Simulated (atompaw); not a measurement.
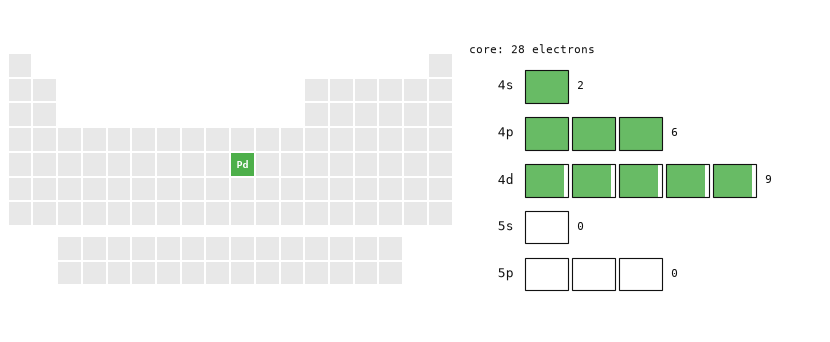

Figure 1. Left, the place of palladium in the periodic table; right, the valence shells of the reference configuration: a box for each of the 2l + 1 orbitals, shaded by the share of the shell that is filled, with the electron count at the right.

## Pseudopotential generation, with input and output: Pd

System: palladium (Pd, Z = 46), core [Ar] 3d10, reference valence 4s2 4p6 4d9 5s0 5p0 (an ion of charge +1), valence charge 18.
Method: PAW (atompaw) potential, PBE, scalar-relativistic, made with atompaw 4.2.0.5.

Input file:
```
Pd 46
GGA-PBE scalarrelativistic loggrid 1500 logderivrange -9 5 351
5 5 4 0 0 0
5 0 0
5 1 0
4 2 9
0 0 0
c
c
c
v
v
c
c
v
v
c
v
2
2.10 1.55 1.80 1.25
n
n
y
2.8
n
custom polynom vanderbiltortho sinc
3 0.5 troulliermartins
1.75
2.10
1.70
2.10
2.10
2.10
```

The lines that ask for output files, and the closing END, are left off the end of the input.

Run as:
```bash
atompaw < Pd.input > Pd.log
```

Output:
```
 Completed calculations for Pd (AE)

 Exchange-correlation type: GGA, Perdew-Burke-Ernzerhof

 Radial integration grid is logarithmic
 r0 =   1.8796965E-04 h =   8.6466038E-03   n =      1500 rmax =   8.0000000E+01

 Scalar relativistic calculation

 AEatom converged in  24 iterations
   nz     =  46.00
   delta  =       6.896518266999E-17

 All Electron Orbital energies:
  n  l      occupancy      energy
  1  0      2.0000000E+00 -1.7770292E+03
  2  0      2.0000000E+00 -2.6016008E+02
  3  0      2.0000000E+00 -4.7587732E+01
  4  0      2.0000000E+00 -7.1059528E+00
  5  0      0.0000000E+00 -8.1155484E-01
  2  1      6.0000000E+00 -2.3332820E+02
  3  1      6.0000000E+00 -3.8768284E+01
  4  1      6.0000000E+00 -4.5911288E+00
  5  1      0.0000000E+00 -4.5937534E-01
  3  2      1.0000000E+01 -2.4762410E+01
  4  2      9.0000000E+00 -1.0741178E+00

 Total energy
   Total                    :   -10091.11291827768400

 ---
 Completed calculations for Pd (SC)

 Exchange-correlation type: GGA, Perdew-Burke-Ernzerhof

 Radial integration grid is logarithmic
 r0 =   1.8796965E-04 h =   8.6466038E-03   n =      1500 rmax =   8.0000000E+01

 Scalar relativistic calculation

 SCatom converged in   1 iterations
   nz     =  46.00
   delta  =       8.864903748215E-17

 Valence Electron Orbital energies:
  n  l      occupancy      energy
   4  0      2.0000000E+00 -7.1059528E+00
   5  0      0.0000000E+00 -8.1155484E-01
   4  1      6.0000000E+00 -4.5911288E+00
   5  1      0.0000000E+00 -4.5937534E-01
   4  2      9.0000000E+00 -1.0741178E+00

 Total energy
   Total                    :   -10091.11291828241701
   Valence                  :     -511.08372763639466

 PAW parameters:
       lmax =            2
         rc =    2.1177763543851991
        irc =         1080
   rc_shape =    1.5512429318089438
    rc_vloc =    1.8125103782544942
    rc_core =    1.2605020137354161
   Vloc: Norm-conserving Troullier-Martins with l= 3;e=   5.0000E-01
   Projector type: polynomial pseudization + Vanderbilt ortho.
   Sinc^2 compensation charge shape zeroed at   1.5512E+00

 Number of basis functions     6
 No.   n  nodes  l      Energy         Cp coeff         Occ
  1    4    3    0   -0.7105953E+01  0.1188093E+00  0.2000000E+01
  2    5    4    0   -0.8115548E+00  0.4123434E+01  0.0000000E+00
  3    4    2    1   -0.4591129E+01  0.3167177E+00  0.6000000E+01
  4    5    3    1   -0.4593753E+00  0.1249184E+02  0.0000000E+00
  5    4    1    2   -0.1074118E+01  0.7623816E+00  0.9000000E+01
  6  999    2    2    0.2800000E+01 -0.2786954E+00  0.0000000E+00

 Eigenvalues of overlap operator (in the basis of projectors):
    1        5.45557980E-01
    2        8.73234904E-01
    3        2.54648099E+00
    4        7.85865669E+01
    5        3.76869531E+02
    6        1.60801816E+03

 Orbital leakage outside PAW augmentation regions
   orb  is_core?  %out_of_sphere
   1 0    T          -0.00
   2 0    T           0.00
   3 0    T           0.00
   4 0    F           0.35
   5 0    F          77.55
   2 1    T           0.00
   3 1    T           0.00
   4 1    F           1.25
   5 1    F          91.66
   3 2    T           0.00
   4 2    F          14.93

 Summary of PAW energies
   Total valence energy     :   -511.08373891721845
   Smooth energy            :     39.96916012934006
   One center               :   -551.05289904655854
   Smooth kinetic           :     49.21456876752352
   Vloc energy              :    -30.09415817122417
   Smooth exch-corr         :    -15.51694218640130
   One-center xc            :   -271.62591323357208
```

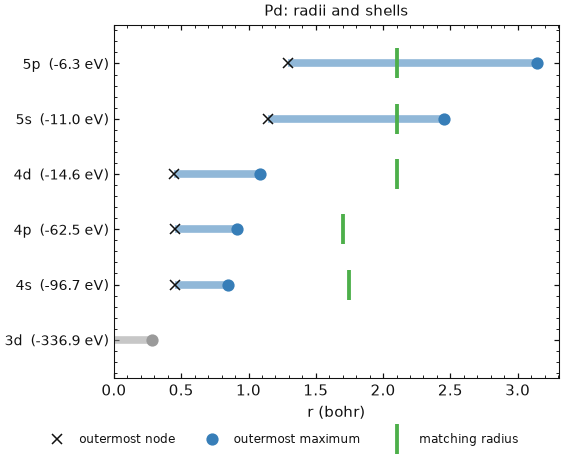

Figure 2. Outer shells of the all-electron reference atom: each bar runs from the outermost node (or the nucleus) to the outermost maximum of u(r); the tick is the radius chosen for the pseudo-wave. Shells without a tick have no pseudo-wave of their own. Levels, nodes and maxima are from ld1.x, scalar-relativistic.

- Radii against the shells: 4s: 1.75 bohr, outside the maximum; 4p: 1.70 bohr, outside the maximum; 4d: 2.10 bohr, outside the maximum; 5s: 2.10 bohr, between node and maximum; 5p: 2.10 bohr, between node and maximum.

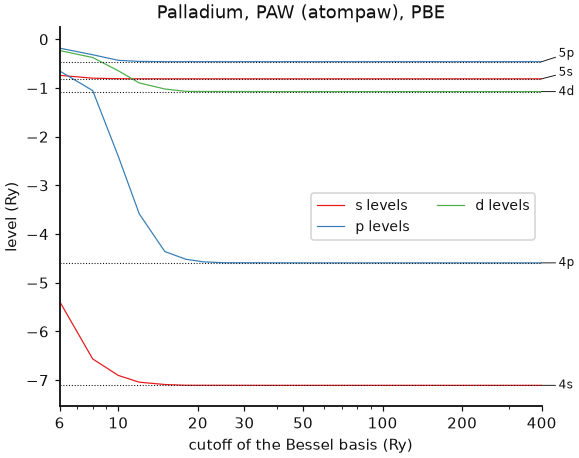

Figure 3. The pseudo-atom Hamiltonian at the reference potential is diagonalised in spherical Bessel functions (20 bohr box) up to the cutoff. Curves: the lowest levels of each channel that holds a bound state. Dotted lines: the all-electron valence levels.

- Ghost states: no ghost state below the valence levels in the s, p, d, f channels. The curves of the valence states settle on the dotted lines.
- All-electron valence levels: 4s: -7.1 Ry; 5s: -0.81 Ry; 4p: -4.6 Ry; 5p: -0.46 Ry; 4d: -1.07 Ry.

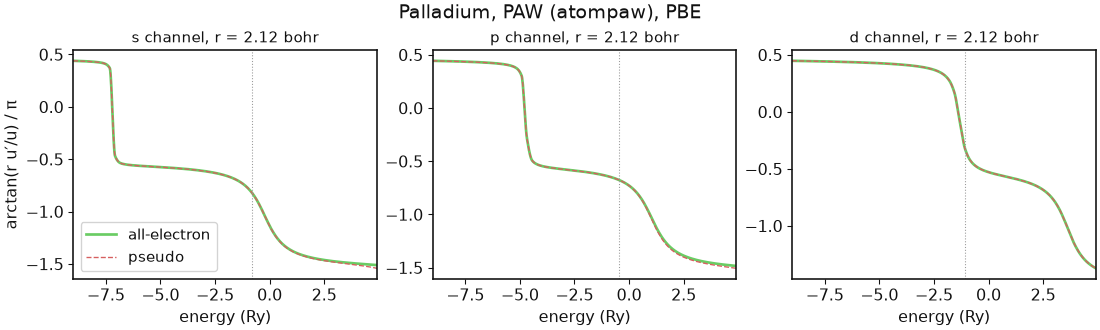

Figure 4. Unwrapped phase arctan(r u′/u) in units of π against energy, all-electron (solid) and pseudo (dashed); the pseudo phase is matched to the all-electron one at the reference energy. Here u = r R(r). A near-vertical step is a level narrower than the spacing of the points behind the curves. The dotted line marks the reference energy of the channel.

- Range over which the phases agree within 0.05 rad: s: up to about 4.2 Ry; p: up to about 3.8 Ry; d: over the whole range drawn.
- Ghost states: the plot shows none: the two phases stay within 0.10 rad of each other in all channels drawn. The separate test gives: no ghost state below the valence levels in the s, p, d, f channels.
- First channel to depart above its reference energy: the p channel: its phase error passes 0.05 rad 4.3 Ry above its reference energy, against 5.0 Ry for s.

Results in brief:

- outcome: generated
- cutoffs needed: 40 Ry and 60 Ry (the cutoffs, on a coarse ladder, from which the occupation-weighted sum of valence levels, in a spherical-Bessel basis at the reference potential, stays within 10 and 1 mRy of its value at 400 Ry); ghost states and empty shells don't enter this sum
- ghost test: no ghost state below the valence levels in the s, p, d, f channels (spherical-Bessel basis up to 400 Ry, 20 bohr box)
- lowest eigenvalue of the overlap operator S in a Bessel basis (separate test): 0.53 (s channel)
- overlap eigenvalues printed by atompaw (projector basis): 0.546, 0.873, 2.55, 78.6, 377, 1.61e+03
- share of each valence orbital outside the PAW sphere: 4s 0 %, 5s 78 %, 4p 1 %, 5p 92 %, 4d 15 %
- range over which the phases arctan(r u′/u) at the test radius agree within 0.05 rad (a looser test near the poles than one of phase shifts): s: up to about 4.2 Ry; p: up to about 3.8 Ry; d: over the whole range computed
- valence energy, all-electron and PAW: −511.0837 and −511.0837 Ry
- hardware: 1 CPU thread, shared host
- wall time: 1.4 s
